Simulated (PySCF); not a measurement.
## Electronic structure of C₃H₉NOSi₂ in real space

```csv
atom,x (Å),y (Å),z (Å)
C,2.5752,-0.7303,0.4597
Si,1.6840,0.9064,0.1299
O,0.1201,0.6039,-0.2345
Si,-1.3021,-0.1555,-0.3192
C,-2.6518,0.8938,0.4929
C,-1.1576,-1.7558,0.6510
N,-1.0597,-2.7302,1.2454
H,2.5881,-1.3603,-0.4261
H,2.0816,-1.2938,1.2480
H,3.6049,-0.5681,0.7627
H,1.6474,1.7664,1.3138
H,2.1847,1.5978,-1.0581
H,-1.5243,-0.5055,-1.7212
H,-2.7554,1.8509,-0.0113
H,-2.4279,1.0964,1.5377
H,-3.6149,0.3929,0.4528
```

Geometry: GFN2-xTB.

Computed with PySCF 2.14.0, CAM-B3LYP/def2-SVPD, SCF density, gas phase.

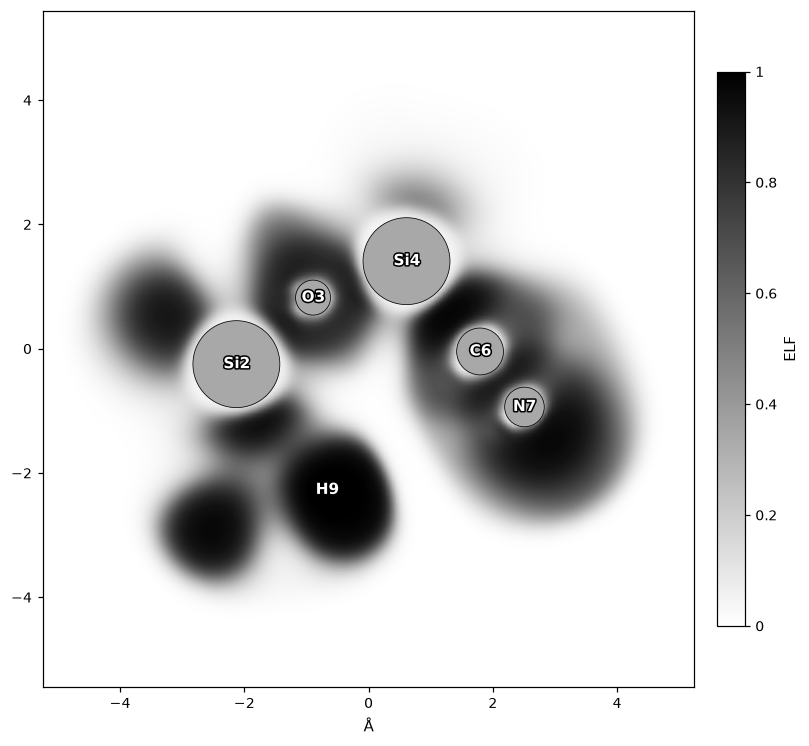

Figure 1. ELF on the plane of atoms Si2, O3 and Si4. Grey discs cover the atomic cores.

Q: Describe what can be read from this map.

A: Atoms in the plane: Si, O, C, N and H. C–N (1.15 Å): the ELF peaks at about 0.90 between the atoms: a multiple bond. Si–O (1.61 Å): the ELF peaks at about 0.85 between the atoms; a short, strongly polar bond. C–Si (1.88 Å): the ELF peaks at about 1 between the atoms (localised, covalent bonding). The ELF also peaks beside N7 and O3, away from the bonds: lone-pair regions.

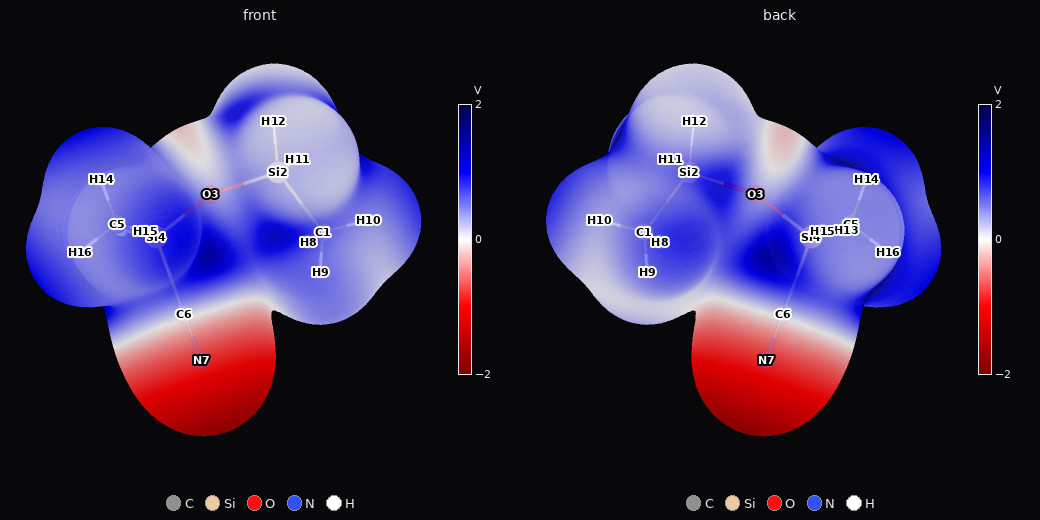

Figure 2. The molecular electrostatic potential painted on the density surface at 0.002 e/bohr³, seen from the front and from behind; red is negative and blue positive.

Q: Which sites attract a positive test charge, and which a negative one?

A: A positive charge is drawn to the negative regions and a negative charge to the positive ones. The most negative region (about −1.8 V) lies over N7, the most positive (about +1.7 V) over Si2 and Si4. N7 is a likely acceptor of a hydrogen bond.

Cost: the TDDFT CAM-B3LYP/def2-SVPD run behind this (16 atoms in its input) took 92 s of wall time on one thread of Arm Neoverse V2, with a peak memory of 1 GiB. The host was shared with other jobs.
